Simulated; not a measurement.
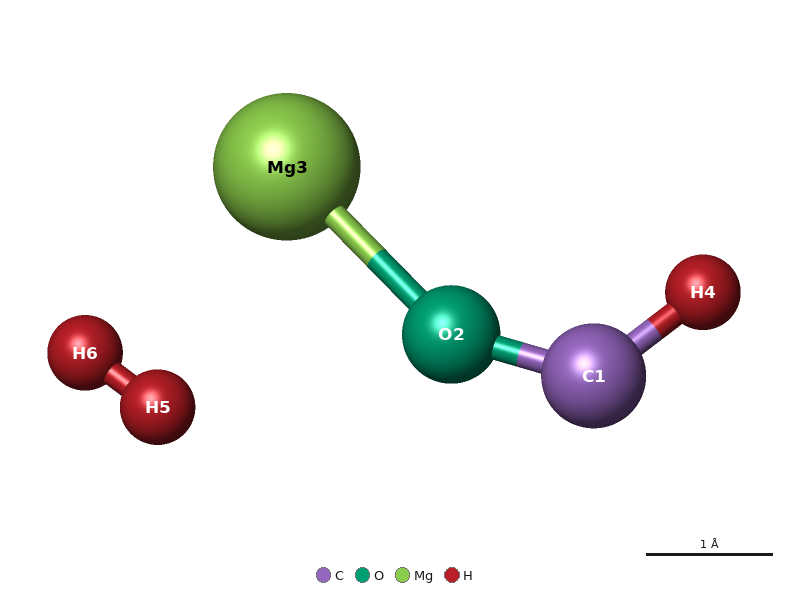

The atoms are numbered. The species has charge +1 and is a spin singlet. The computed structure is the end point of a PBE0-D4/def2-TZVP optimisation. No frequency run is at hand to confirm it as a minimum.

Give the bond lengths.

```tsv
bond	length (Å)
C1–O2	1.208
C1–H4	1.114
O2–Mg3	2.000
H5–H6	0.762
```

The PBE0-D4/def2-TZVP run behind this (6 atoms in its input) took 16 s (wall time) on 2 threads of Arm Neoverse V2. The host was shared, and the program was a development build.
